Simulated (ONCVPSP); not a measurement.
Pseudopotential generation, with input and output: Ce

- system: cerium (Ce, Z = 58), core [Xe] 4f1, reference valence 5d1.5 6s1.5, valence charge 3.
- method: ONCV potential, revPBE, fully relativistic, made with ONCVPSP 4.0.1

**The input**
```
# ATOM AND REFERENCE CONFIGURATION
# atsym  z   nc   nv     iexc    psfile
  Ce 58.00   12    2  -102130      upf
#
#   n    l    f
    1    0    2.00
    2    0    2.00
    2    1    6.00
    3    0    2.00
    3    1    6.00
    3    2   10.00
    4    0    2.00
    4    1    6.00
    4    2   10.00
    4    3    1.00
    5    0    2.00
    5    1    6.00
    5    2    1.50
    6    0    1.50
#
# PSEUDOPOTENTIAL AND OPTIMIZATION
# lmax
    2
#
#   l,   rc,      ep,       ncon, nbas, qcut
    0    3.15    0.00    4    8    1.60
    1    3.00    0.27    4    9    3.30
    2    3.10    0.00    4    9    4.20
#
# LOCAL POTENTIAL
# lloc, lpopt,  rc(5),   dvloc0
    4    5    2.65    6.00
#
# VANDERBILT-KLEINMAN-BYLANDER PROJECTORs
# l, nproj, debl
    0    2    3.80
    1    2    3.90
    2    2    3.10
#
# MODEL CORE CHARGE
# icmod, fcfact, rcfact
    0    0.00    0.00
#
# LOG DERIVATIVE ANALYSIS
# epsh1, epsh2, depsh
   -2.00    5.00    0.02
#
# OUTPUT GRID
# rlmax, drl
    6.00    0.01
#
# TEST CONFIGURATIONS
# ncnf
    4
# nvcnf
#   n    l    f
    2
    5    2    1.00
    6    0    2.00
#
    2
    5    2    1.00
    6    0    1.00
#
    2
    5    2    1.00
    6    0    0.00
#
    3
    5    2    1.00
    6    0    0.00
    6    1    1.00
#
```

Command:
```bash
oncvpspr.x < Ce.dat > Ce.out
```

**The program's output (extracts)**
```
ONCVPSP  (Optimized Norm-Conservinng Vanderbilt PSeudopotential)
relativistic version 4.0.1

#   n    l    f        energy (Ha)
    1    0    2.00    -1.4786635D+03
    2    0    2.00    -2.3662817D+02
    2    1    6.00    -2.0696942D+02    -2.2338063D+02
    3    0    2.00    -5.0931082D+01
    3    1    6.00    -4.2101563D+01    -4.5327063D+01
    3    2   10.00    -3.1624112D+01    -3.2316668D+01
    4    0    2.00    -1.0282293D+01
    4    1    6.00    -7.5091004D+00    -8.2012721D+00
    4    2   10.00    -3.9737895D+00    -4.0950967D+00
    4    3    1.00    -1.6008052D-01    -1.7220948D-01
    5    0    2.00    -1.4582012D+00
    5    1    6.00    -7.9421661D-01    -8.9396572D-01
    5    2    1.50    -8.9798884D-02    -9.6758886D-02
    6    0    1.50    -1.2508279D-01

Reference configufation results
  iterations    30
  all-electron total energy (Ha)   -8.86543623D+03

Begin loop to  construct optimized pseudo wave functions
and semi-local pseudopoentials for all angular momenta

   Wellstate for l =  0  n = 10 kap= -1
     eigenvalue =   3.6749
     asymptotic potential =   4.1749
     half-point radius =  5.7455

Calculating optimized projector #   1

 for l=   0

    Fraction of norm inside rc  0.191828
    Optimizing pswf for qcut=   1.60 a_B^-1,  ecut=   1.28 Ha
    Residual kinetic energy error=  1.26D-03 Ha

    Energy error per electron        Cutoff
         Ha          eV             Ha
         0.01000     0.27211        0.67
         0.00100     0.02721        1.55
         0.00010     0.00272        5.73
         0.00001     0.00027       16.45

Calculating optimized projector #   2

 for l=   0

    Fraction of norm inside rc  0.146222
    Optimizing pswf for qcut=   1.60 a_B^-1,  ecut=   1.28 Ha
    Residual kinetic energy error=  9.11D-01 Ha

    Energy error per electron        Cutoff
         Ha          eV             Ha
         0.01000     0.27211       10.46
         0.00100     0.02721       20.97
         0.00010     0.00272       24.04
         0.00001     0.00027       28.01

   Wellstate for l =  1  n =  7 kap= -2
     eigenvalue =   0.2700
     asymptotic potential =   0.7700
     half-point radius = 10.0030

   Wellstate for l =  1  n =  9 kap= -2
     eigenvalue =   4.1700
     asymptotic potential =   4.6700
     half-point radius =  4.7272

Calculating optimized projector #   1

 for l=   1

    Fraction of norm inside rc  0.090023
    Optimizing pswf for qcut=   3.30 a_B^-1,  ecut=   5.46 Ha
    Residual kinetic energy error=  5.97D-05 Ha
 ERROR pspot:  first pseudo wave function has node,          program will stop
 ERROR pspot: try changing psp parameters for this l
```

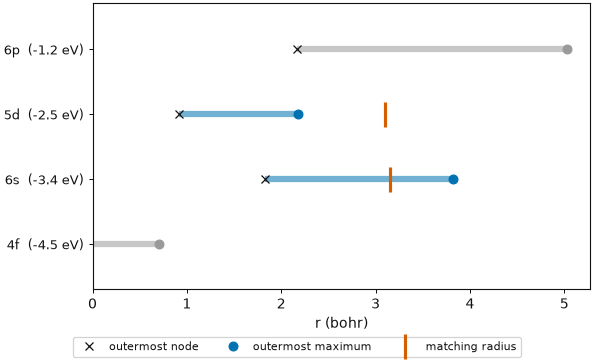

Fig. 1: Outer shells of the all-electron reference atom: each bar runs from the outermost node (or the nucleus) to the outermost maximum of u(r); the tick is the radius chosen for the pseudo-wave. Shells without a tick have no pseudo-wave of their own. Levels, nodes and maxima are from ld1.x, scalar-relativistic.

- Radii against the shells: 6s: 3.15 bohr, between node and maximum; 5d: 3.10 bohr, outside the maximum.

**Outcome**

- outcome: ended with an error
- hardware: 1 CPU thread, shared host
- wall time: 1.9 s

**What went wrong**

The generator stopped with the message “ERROR pspot: first pseudo wave function has node, program will stop”. In words: the optimised pseudo-wave of the first projector has a node, so the radial equation cannot be inverted for a potential. The open f shell is frozen into the core, so the potential fits one valence alone and carries no f magnetism. It was at work on the p channel when it stopped.
